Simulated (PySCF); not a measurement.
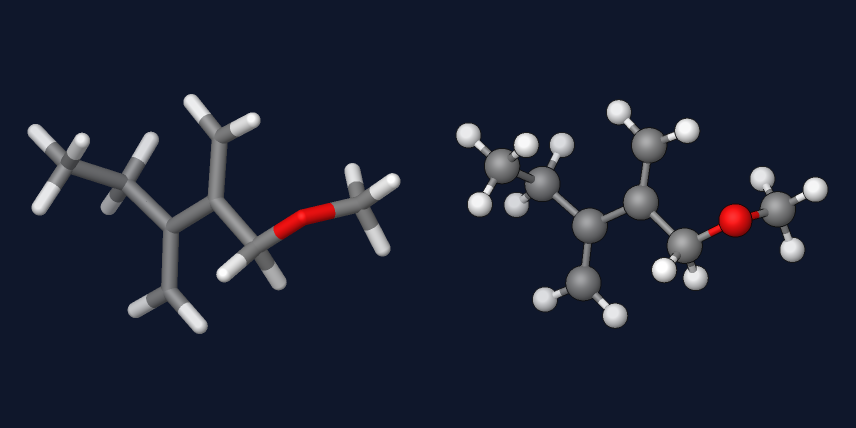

Source: calculation with PySCF.

The same structure drawn twice, from different directions. Colours: carbon grey, oxygen red, hydrogen white.

Identify the structure.

Formula C₈H₁₄O. As SMILES it reads `C=C(CC)C(=C)COC`. It has no ring. Among its groups: ether, alkene. This geometry has C1 symmetry. Coordination: 4 C trigonal planar; 4 C tetrahedral; 1 O bent.

The PBE0-D3(BJ)/def2-SVP geometry optimisation behind this (23 atoms in its input) needed 3.8 min on one thread (processor not recorded).
